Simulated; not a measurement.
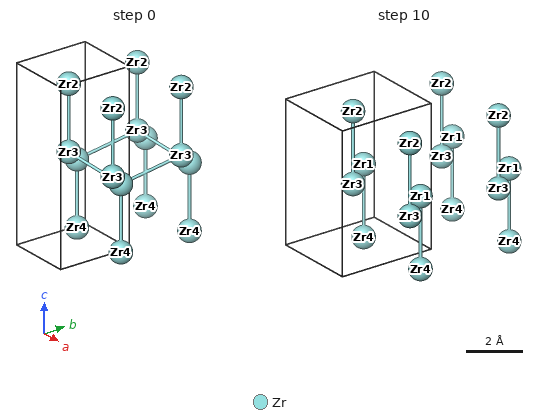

The structure of a crystal of Zr (built on the lonsdaleite_194 type) (coarse preliminary run) before (left) and after (right) a relaxation, at one scale.

A ball-and-stick model of the cell of the calculation, repeated 2 × 2 × 1 with one cell outlined, seen slightly off an axis.

Case: lonsdaleite type (P6_3/mmc, No. 194).

Level of theory: DFT r2SCAN, scalar-relativistic, plane waves, PAW. Set-up: plane-wave cutoff 500 eV; k-point mesh 6 × 6 × 4; occupations gaussian; smearing width 0.1 eV; no spin polarisation; cell and atoms relaxed; force threshold 0.04 eV/Å; at most 70 steps.

Describe what moved and what it gained.

Answer. After 9 accepted moves (10 points after the start) the energy has fallen by 1128 meV per atom. The largest force component goes from 0.19 to 0.0013 eV/Å. The pressure goes from 10.46 to 0.23 GPa. At 1 point the geometry stayed and the basis and grid were re-selected for the new cell (energy shift of 10.8 meV per atom at most each time). The largest moves relative to the cell, 0.34 Å, are those of Zr1, Zr2, Zr3 and Zr4. Zr3 goes along −c. The volume changes by +34.0 %, with a = b 4.060 → 5.249 Å (+29.3 %), c 6.699 → 5.370 Å (−19.8 %). Some distances before and after: Zr1–Zr4 4.187 → 2.685 Å, Zr1–Zr3 2.489 → 3.031 Å, Zr1–Zr4 (another image) 2.512 → 2.685 Å. New bonds form: Zr1–Zr4 (4.19 → 2.68 Å), Zr2–Zr3 (4.19 → 2.68 Å). The space group (tolerance 0.01 Å) goes from P6_3/mmc (No. 194) to P6/mmm (No. 191).

Run time: the r2SCAN cell relaxation behind this (4 atoms in its input) took 56 s on one thread (processor not recorded). The program was a development build.
